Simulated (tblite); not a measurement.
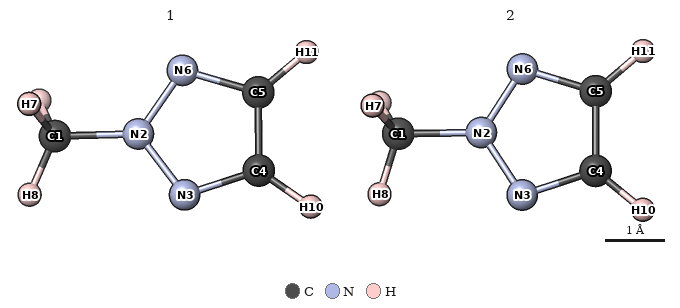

Two geometries of C3H5N3, drawn at one scale. One is the start of a relaxation, the other its converged end. Style: ball-and-stick. Shown at a tilt.

Theory: tblite 0.8.0, GFN2-xTB geometry optimisation, gas phase. 

Which one is relaxed?

Structure 2 is the relaxed one. The atom that moves furthest after the best rigid fit is an H atom (0.17 Å). Largest moves by element: H 0.17 Å, C 0.07 Å, N 0.06 Å. Among the contacts that change: C–N 1.368 → 1.326 Å, C–H 1.126 → 1.089 Å, C–H 1.105 → 1.069 Å, N–N 1.339 → 1.310 Å. Bond angles that change, for instance: N–C–H 115.0° → 108.1°, N–N–N 109.1° → 114.9°, N–C–H 126.3° → 121.8°. Over 22 geometry steps the energy falls by 8.31 kcal/mol. The run took 0.07 s on 1 thread of Intel(R) Xeon(R) Platinum 8488C, on a shared host.
